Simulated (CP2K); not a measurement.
# C 1s spectrum of cyclopentadiene

The C K edge of one free molecule of cyclopentadiene (C₅H₆), computed by linear-response time-dependent DFT in CP2K (PBE with 45 % exact exchange, aug-cc-pVDZ basis) at a relaxed geometry; the core level is corrected by the GW2X method. Each line is drawn as a Gaussian of 0.5 eV full width. Dashed lines mark the ionisation thresholds.

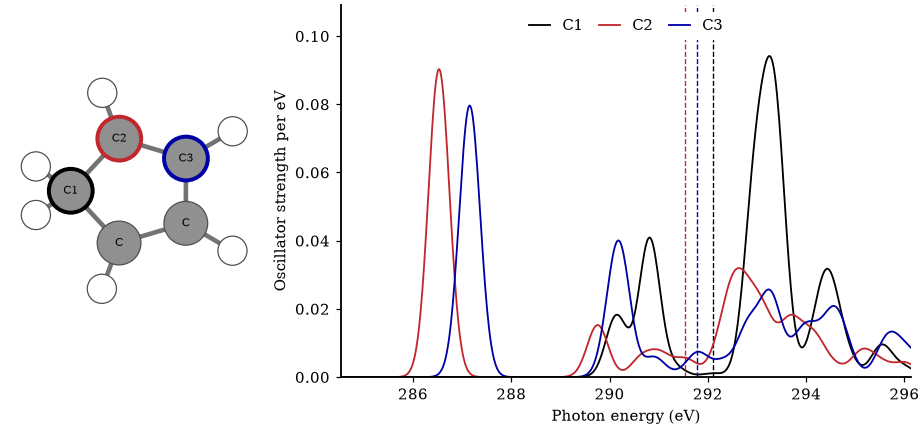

The first maxima lie at 286.5 eV for C2 (bonded to two C and H), 287.2 eV for C3 (bonded to two C and H) and 290.2 eV for C1 (bonded to two C and two H). The level of C1 is the deepest: its ionisation energy, 292.1 eV, exceeds that of C2 by 0.6 eV. C2 and C3 stand for several atoms each with the same bonds; the curves are for one atom. C 1s lines computed in this way lie anywhere from about right to 2.5 eV too high, depending on the molecule; vibrations are left out. Lines above the threshold stand for a continuum and depend on the basis set.

Measured cost: 29 s on 4 threads of Arm Neoverse N1, shared host (CP2K, core-level spectrum, PBEh(45%), all-electron, C5H6, 11 atoms, basis aug-cc-pVDZ).
